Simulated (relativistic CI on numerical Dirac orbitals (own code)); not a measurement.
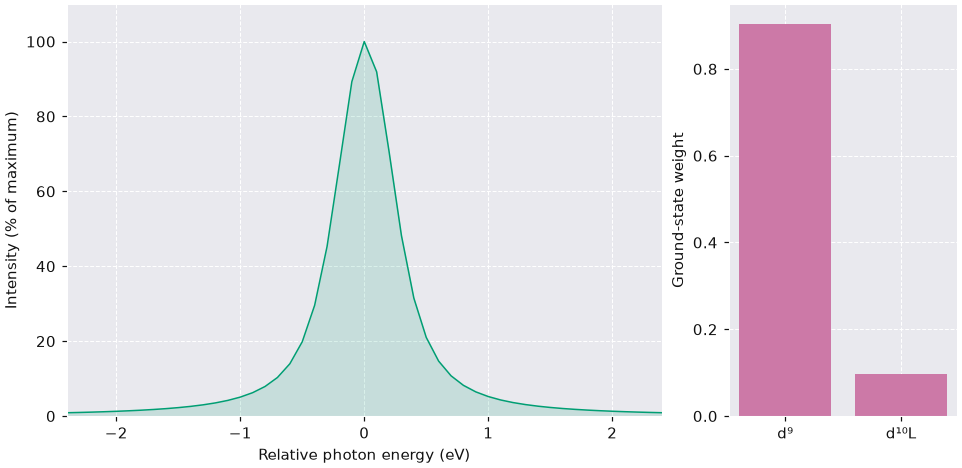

L₂,₃ X-ray absorption of nominal Cu²⁺ (d⁹) with Δ = 4.6, U_dd = 7.3, U_pd = 8.6, 10Dq = −0.2 (ligand 0), V(eg) = 1.02, V(t2g) = −1.74 eV, final-state hopping scaled by 1. Charge-transfer multiplet model of a cubic metal–ligand cluster, up to 1 ligand hole (L), atomic integrals computed for Dirac–Coulomb–Breit ions and scaled by 0.9, 20 K, Voigt broadening (Lorentzian 0.4 eV, Gaussian 0.3 eV). Energies are counted from the highest peak in the lower part of the range.

Describe the spectrum and the ground state.

The main maxima lie at 0.0 eV (100), heights in % of the largest. The ground state is 90 % d⁹ and 10 % d¹⁰L, with 9.10 d electrons and S = 0.50.
